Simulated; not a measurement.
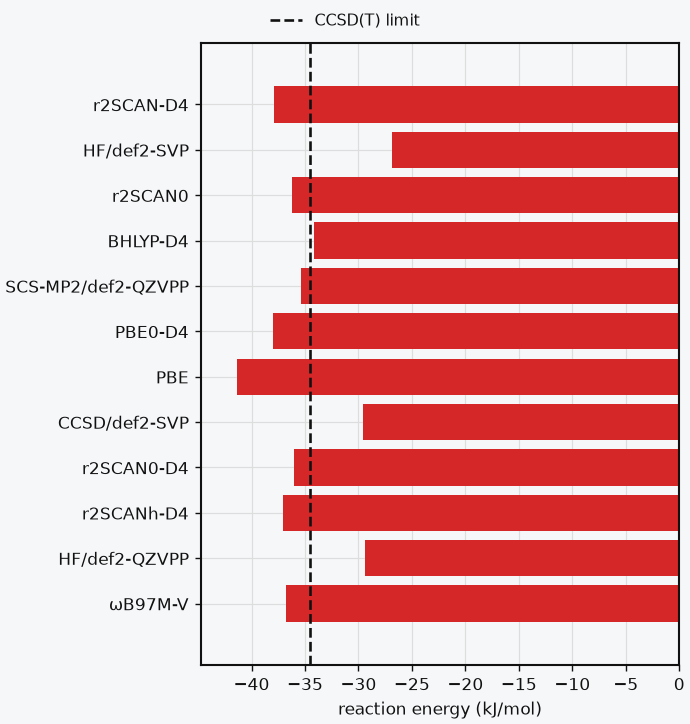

Electronic reaction energy of C₂H₈AlNO₂ (C[N](C)[Al]([OH])[OH]) + C₂H₆OSi (CC[Si]O) [singlet] → C₂H₇AlO₂ (C[CH2][Al]([OH])[OH]) + C₂H₇NOSi (CN(C)[Si]O) [singlet] (SMILES in brackets) at several levels (functionals in def2-TZVPP unless a basis is named), isolated molecules at PBE0-D4 triple-zeta geometries, minima by their frequencies, no zero-point or thermal terms. The line is frozen-core CCSD(T) at the basis limit (MP2 extrapolated from triple and quadruple zeta, plus CCSD(T) less MP2 in a smaller set). No dispersion term is added to r2SCAN0 and PBE. The distance of HF/def2-SVP, SCS-MP2/def2-QZVPP and CCSD/def2-SVP to the limit includes basis error.

### Which level comes closest to the line (CCSD(T) limit), and which misses most?

Closest BHLYP-D4 (−34.2 kJ/mol), against −34.5 kJ/mol; farthest HF/def2-SVP (−26.8 kJ/mol).

### What do zero-point energy and temperature add?

Zero-point change 0.5 kJ/mol; at 298.15 K and 1 bar the CCSD(T) limit plus thermal terms gives an enthalpy of reaction of −33.8 and a free energy of −37.1 kJ/mol (harmonic PBE0-D4 modes, ideal gas).

Known limits of this run: one conformer of each flexible molecule.
